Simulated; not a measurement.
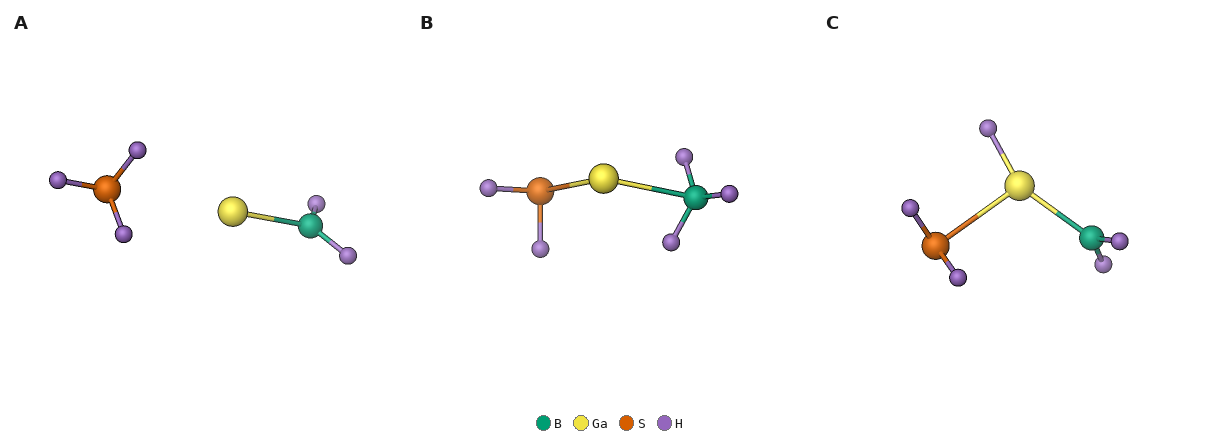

3 stationary structures of one formula. Charge +1, singlet. Geometries: PBE0-D4/def2-TZVP. Electronic energies: PBE0-D4/def2-TZVPP, without zero-point energy. No frequency run is at hand to confirm each as a minimum. Each is one conformer, not always the lowest.

**Which structure is the most stable?**

B is lowest (C1); C lies 0.438 eV above it (C1), A lies 2.675 eV above it.

Time and hardware: 3 timed runs behind this (PBE0-D4/def2-TZVPP; inputs of 8 atoms) needed 1.5 to 1.7 s of wall time each, on 2 threads of Intel Xeon 6975P-C. The hosts were shared with other jobs. The program was a development build.
